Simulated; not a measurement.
## CH3B: geometry relaxation

CH3B, computed with wB97X-V/def2-SVP, RKS.

Figures and captions count atoms from 1; the log counts them from 0 in places.

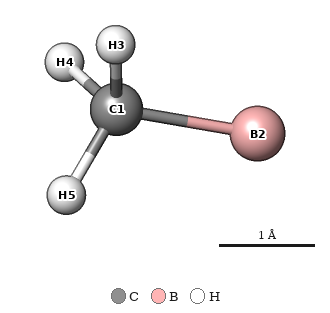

**Figure 1.** The structure as given in the input (ball-and-stick view, seen at a tilt; atoms are numbered from 1 in the order of the input). Bond lengths as drawn: B–C 1.54 Å and C–H 1.09 to 1.10 Å.

**Input**
```yaml
crystal:
  periodic: [false, false, false]
  atoms:
    - symbol: C
      position_ang: [-0.289900, 0.325200, -0.312400]
    - symbol: B
      position_ang: [0.195300, -1.059500, 0.167700]
    - symbol: H
      position_ang: [-1.073500, 0.641700, 0.390700]
    - symbol: H
      position_ang: [0.494200, 1.088800, -0.289700]
    - symbol: H
      position_ang: [-0.752000, 0.295400, -1.300400]
basis:
  gaussian:
    orbitals: def2-SVP
relax: {}
hamiltonian:
  xc: {name: wB97X-V}
```

Command:
```bash
dft run in.yaml --threads 1 --pin off --max-ram 3480MiB --events-out events.jsonl --progress --plain --runs-dir runs
```

**The program's output**
```
The last accepted step is kept in runs//last_step.txt (removed where the run ends without a failure and the disk answers)
Functional definition: wB97X-V
  name "wB97X-V"
  parameter omega = 0.3/bohr
  parameter cx = 0.167
  parameter cx1 = 0.603
  parameter cx2 = 1.194
  parameter css0 = 0.556
  parameter css1 = -0.257
  parameter cos0 = 1.219
  parameter cos1 = -1.850
  parameter b = 6.0
  parameter c = 0.01
  exchange = spin_sum(e_x_unif_sr(omega)*poly(b97_u_x, 1 - cx, cx1, cx2)) + cx*exact_x_sr(omega) + exact_x_lr(omega)
  correlation = spin_sum(e_c_pw_same_spin*poly(b97_u_same, css0, css1))
      + integral(e_c_pw_opposite_spin*poly(b97_u_opposite, cos0, cos1)) + vv10(b, c)
491 factors; integrals over basis functions are off by at most 2.9e-4 eV
155 factors; integrals over basis functions are off by at most 1.1e-6 eV
mean field evaluation 1: about -1755.0028 eV, gradient 2.9e1 eV
mean field evaluation 2: about -1756.1371 eV, gradient 1.8e1 eV
mean field evaluation 4: about -1756.9543 eV, gradient 2.6e-1 eV
mean field evaluation 8: about -1756.9540 eV, gradient 7.5e-3 eV
mean field -1756.95396118 eV, -64.5668671673 hartree, gradient 2.5e-5 eV, S^2 0.000000; 0 other end points of the search recorded, 0 dependent functions left out
the calculation of the forces begins
reference -1756.95395990 eV, -64.5668671200 hartree; 7, 7 occupied and 36, 36 virtual orbitals, 491 factors
relax step   1: F+E_penalty+E_count = -1756.95396118 eV  Δ(F+E_penalty+E_count) = +0.000e0 eV  max|allowed force component| = 5.068e-1 eV/Å  Δτ_max = 0.0000 Å  (22 SCF iters, accepted)
these checks for a lower state are left out or cut short: starts, cluster_reference, orbital_swaps, neighbouring_geometries, increment
491 factors; integrals over basis functions are off by at most 2.9e-4 eV
155 factors; integrals over basis functions are off by at most 1.0e-6 eV
mean field evaluation 16: about -1756.9689 eV, gradient 4.5e-3 eV
mean field -1756.96802238 eV, -64.5673839068 hartree, gradient 1.6e-5 eV, S^2 0.000000; 0 other end points of the search recorded, 0 dependent functions left out
the calculation of the forces begins
reference -1756.96802109 eV, -64.5673838595 hartree; 7, 7 occupied and 36, 36 virtual orbitals, 491 factors
relax step   2: F+E_penalty+E_count = -1756.96802238 eV  Δ(F+E_penalty+E_count) = -1.406e-2 eV  max|allowed force component| = 1.478e-1 eV/Å  Δτ_max = 0.0205 Å  (28 SCF iters, accepted)
these checks for a lower state are left out or cut short: starts, cluster_reference, orbital_swaps, neighbouring_geometries, increment
491 factors; integrals over basis functions are off by at most 3.0e-4 eV
155 factors; integrals over basis functions are off by at most 1.0e-6 eV
mean field -1756.97183651 eV, -64.5675240733 hartree, gradient 1.7e-5 eV, S^2 0.000000; 0 other end points of the search recorded, 0 dependent functions left out
the calculation of the forces begins
reference -1756.97183522 eV, -64.5675240260 hartree; 7, 7 occupied and 36, 36 virtual orbitals, 491 factors
relax step   3: F+E_penalty+E_count = -1756.97183651 eV  Δ(F+E_penalty+E_count) = -3.814e-3 eV  max|allowed force component| = 5.166e-2 eV/Å  Δτ_max = 0.0262 Å  (27 SCF iters, accepted)
these checks for a lower state are left out or cut short: starts, cluster_reference, orbital_swaps, neighbouring_geometries, increment
491 factors; integrals over basis functions are off by at most 3.0e-4 eV
155 factors; integrals over basis functions are off by at most 9.9e-7 eV
mean field evaluation 32: about -1756.9719 eV, gradient 1.3e-4 eV
mean field -1756.97188153 eV, -64.5675257280 hartree, gradient 9.6e-6 eV, S^2 0.000000; 0 other end points of the search recorded, 0 dependent functions left out
the calculation of the forces begins
reference -1756.97188024 eV, -64.5675256806 hartree; 7, 7 occupied and 36, 36 virtual orbitals, 491 factors
relax step   4: F+E_penalty+E_count = -1756.97188153 eV  Δ(F+E_penalty+E_count) = -4.503e-5 eV  max|allowed force component| = 2.035e-2 eV/Å  Δτ_max = 0.0018 Å  (22 SCF iters, accepted)
these checks for a lower state are left out or cut short: starts, cluster_reference, orbital_swaps, neighbouring_geometries, increment
491 factors; integrals over basis functions are off by at most 3.0e-4 eV
155 factors; integrals over basis functions are off by at most 9.9e-7 eV
mean field -1756.97189261 eV, -64.5675261352 hartree, gradient 2.3e-5 eV, S^2 0.000000; 0 other end points of the search recorded, 0 dependent functions left out
the calculation of the forces begins
reference -1756.97189132 eV, -64.5675260879 hartree; 7, 7 occupied and 36, 36 virtual orbitals, 491 factors
relax step   5: F+E_penalty+E_count = -1756.97189261 eV  Δ(F+E_penalty+E_count) = -1.108e-5 eV  max|allowed force component| = 1.593e-3 eV/Å  Δτ_max = 0.0010 Å  (18 SCF iters, accepted)
```

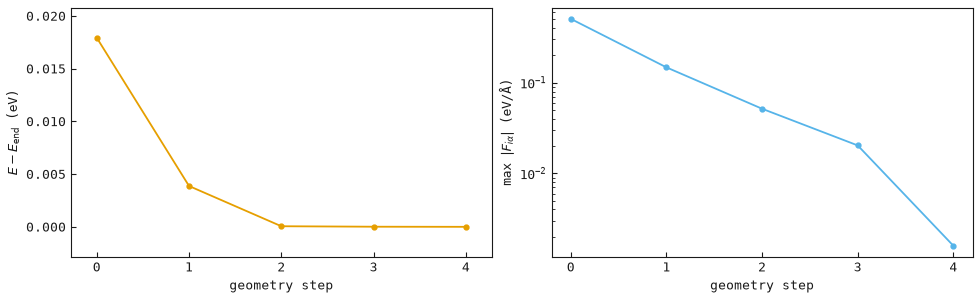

**Figure 2.** Progress of the relaxation, step by step (the first geometry is step 0 here and step 1 in the log).

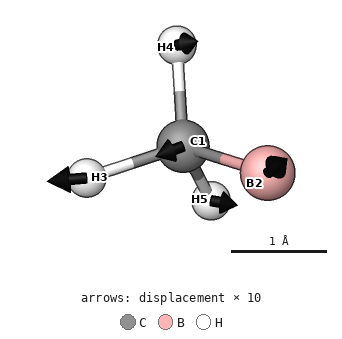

**Figure 3.** The starting structure with the displacements as black arrows, magnified 10 times (ball-and-stick view, seen at a tilt). The two geometries are laid on each other by the best rigid fit. After 4 geometry steps the energy has fallen by 0.018 eV. The largest force component goes from 0.51 to 0.0016 eV/Å. The atom that moves furthest after the best rigid fit is H3 (0.043 Å). By element the largest moves are H 0.043 Å, B 0.036 Å, C 0.033 Å. Distances before and after: C1–H4 1.095 → 1.106 Å, C1–H3 1.099 → 1.106 Å. Among the angles that change: B2–C1–H4 113.2° → 109.8°, B2–C1–H3 106.5° → 109.8°. (Atoms are counted from 1 in the order of the input.)

```
491 factors; integrals over basis functions are off by at most 3.0e-4 eV
155 factors; integrals over basis functions are off by at most 9.9e-7 eV
mean field -1756.97189261 eV, -64.5675261352 hartree, gradient 2.3e-5 eV, S^2 0.000000; 1 other end points of the search recorded, 0 dependent functions left out
the calculation of the forces begins
reference -1756.97189132 eV, -64.5675260879 hartree; 7, 7 occupied and 36, 36 virtual orbitals, 491 factors
Total energy: -1756.97189132 eV, -64.5675260879 hartree
Atom 0 at    -0.314019     0.333747    -0.292308 Å, force    -0.000108     0.000166    -0.000179 eV/Å
Atom 1 at     0.215188    -1.050979     0.138960 Å, force    -0.000628     0.001593    -0.000515 eV/Å
Atom 2 at    -1.100937     0.669036     0.409330 Å, force     0.000784    -0.000608    -0.000571 eV/Å
Atom 3 at     0.513034     1.068531    -0.288314 Å, force    -0.000422    -0.000808     0.000206 eV/Å
Atom 4 at    -0.739167     0.271265    -1.311768 Å, force     0.000373    -0.000343     0.001059 eV/Å
Dipole moment:    -0.208149     0.544643    -0.169627 e Å
```

**Trajectory as extended XYZ (Å, eV, eV/Å), 5 frames, from step=1 to step=5**
```
5
Properties=species:S:1:pos:R:3:forces:R:3 step=1 energy=-1756.95396
C    -0.2899    0.3252   -0.3124   -0.1010  -0.0896   0.3252
B     0.1953   -1.0595    0.1677    0.0489   0.0098  -0.0636
H    -1.0735    0.6417    0.3907   -0.2213   0.0531   0.2809
H     0.4942    1.0888   -0.2897    0.3536   0.1475  -0.0358
H    -0.7520    0.2954   -1.3004   -0.0802  -0.1208  -0.5068
5
Properties=species:S:1:pos:R:3:forces:R:3 step=2 energy=-1756.96802
C    -0.2995    0.3308   -0.3062   -0.1156   0.0098   0.1478
B     0.1990   -1.0539    0.1595    0.0402   0.0015  -0.0472
H    -1.0855    0.6460    0.4068   -0.0309   0.0270   0.0312
H     0.5062    1.0836   -0.2914    0.1072   0.0149  -0.0093
H    -0.7461    0.2852   -1.3128   -0.0009  -0.0532  -0.1225
5
Properties=species:S:1:pos:R:3:forces:R:3 step=3 energy=-1756.97184
C    -0.3142    0.3352   -0.2933    0.0189  -0.0517   0.0172
B     0.2142   -1.0501    0.1396   -0.0046   0.0160  -0.0072
H    -1.1004    0.6672    0.4102   -0.0090   0.0143  -0.0006
H     0.5137    1.0685   -0.2882   -0.0001   0.0123  -0.0030
H    -0.7392    0.2708   -1.3123   -0.0052   0.0090  -0.0065
5
Properties=species:S:1:pos:R:3:forces:R:3 step=4 energy=-1756.97188
C    -0.3140    0.3338   -0.2923   -0.0058   0.0151  -0.0047
B     0.2148   -1.0501    0.1387    0.0078  -0.0203   0.0063
H    -1.1008    0.6687    0.4094   -0.0020   0.0019   0.0009
H     0.5132    1.0683   -0.2882    0.0012   0.0024  -0.0003
H    -0.7391    0.2710   -1.3117   -0.0012   0.0010  -0.0022
5
Properties=species:S:1:pos:R:3:forces:R:3 step=5 energy=-1756.97189
C    -0.3140    0.3337   -0.2923   -0.0001   0.0002  -0.0002
B     0.2152   -1.0510    0.1390   -0.0006   0.0016  -0.0005
H    -1.1009    0.6690    0.4093    0.0008  -0.0006  -0.0006
H     0.5130    1.0685   -0.2883   -0.0004  -0.0008   0.0002
H    -0.7392    0.2713   -1.3118    0.0004  -0.0003   0.0011
```

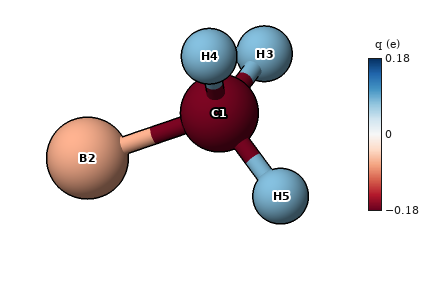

**Figure 4.** Mulliken charges, as the colour of each atom (ball-and-stick view, seen at a tilt; atoms are numbered from 1 in the order of the input). By element: C −0.17, B −0.07 and H +0.08 e.

**Key numbers**

| quantity | value |
| --- | --- |
| outcome | converged |
| total energy | −64.567526 hartree |
| basis functions | 43 |
| largest force | 0.002 eV/Å |
| SCF solution under orbital rotations | stable |
| dipole moment | 2.92 D |
| hardware | 1 thread of Arm Neoverse V1, 24 GiB of memory available, shared host |
| wall time | 15 s |
| peak memory | 0.12 GiB |
